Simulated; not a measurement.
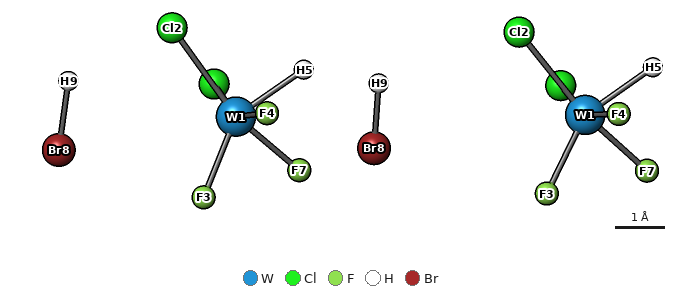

Two geometries of WH₂BrCl₂F₃, drawn at one scale. One is the start of a relaxation, the other its converged end. A ball-and-stick model, seen at a tilt.

Level of theory: RKS PBE/def2-SVP. (no spin polarisation; force threshold 0.03 eV/Å; at most 50 steps)

Which geometry has the lower energy?

The right one is the relaxed one. The run was meant to prepare an end point of a later path (reaction) calculation, from a guessed geometry; whether the relaxed structure still is that end point isn't judged here. Over 8 accepted moves (9 points after the start) the energy falls by 3.18 kcal/mol. Largest force component: 0.97 eV/Å at the start, 0.029 eV/Å at the end. The line search rejected the trial step at point 3 of the run, counted from 0. The forces were under the threshold at step 6 (counted from 0), but the run went on from there. The largest move after the best rigid fit is that of an H atom, 0.62 Å. Largest moves by element: H 0.62 Å, Br 0.52 Å, F 0.24 Å, W 0.20 Å, Cl 0.17 Å. Near-neighbour distances that change, for instance: Cl–W 2.368 → 2.295 Å, Br–H 1.506 → 1.438 Å, H–W 1.706 → 1.713 Å, F–W 1.886 → 1.890 Å. Bond angles that change, for instance: Cl–W–F 113.4° → 107.6°, F–W–H 143.8° → 148.7°, F–W–Cl 118.4° → 114.3°. The run took 11 s on 4 threads of AMD EPYC 9R45 96-Core Processor (Zen 5), on a shared host, peak memory 0.26 GiB.

Limits of the set-up: the start holds two separate molecules, 2.6 Å apart at their closest, whose relative position is a soft coordinate and is computed without a dispersion correction.
